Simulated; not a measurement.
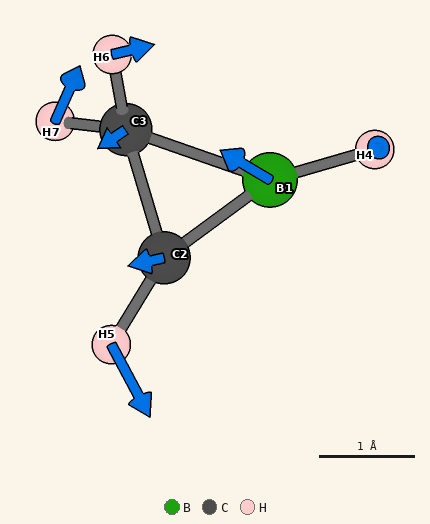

This is a relaxation of C2H4B (multiplicity 2). The starting structure is drawn; blue arrows show the displacements, 20 times their true length. The two geometries are superimposed by the best rigid fit.

Style: ball-and-stick. Shown face on.

Computed with UKS PBE0-D4/def2-TZVP. (force threshold 0.005 eV/Å; at most 200 steps)

Question: Describe the change and its energy.

Answer: After 6 accepted moves (7 points after the start) the energy has fallen by 0.70 kcal/mol. The largest force component goes from 0.97 to 0.0021 eV/Å. The line search rejected the trial step at point 6 of the run, counted from 0. H5 moves most after the best rigid fit: 0.046 Å. Largest moves by element: H 0.046 Å, B 0.036 Å, C 0.020 Å. Near-neighbour distances that change, for instance: B1–H4 1.152 → 1.182 Å, B1–C3 1.607 → 1.588 Å, C3–H6 1.088 → 1.100 Å, C2–H5 1.070 → 1.079 Å. Bond angles that change, for instance: B1–C3–H6 111.0° → 108.0°, C3–C2–H5 129.5° → 132.3°, C2–C3–H7 117.7° → 119.9°.

The PBE0-D4/def2-TZVP relaxation behind this (7 atoms in its input) took 16 s of wall time on 2 threads of Arm Neoverse V2. Command: `dft run in.yaml --threads 2 --pin off --events-out ev --progress --plain --max-ram 4352MiB`. The host was shared, and the program was a development build.
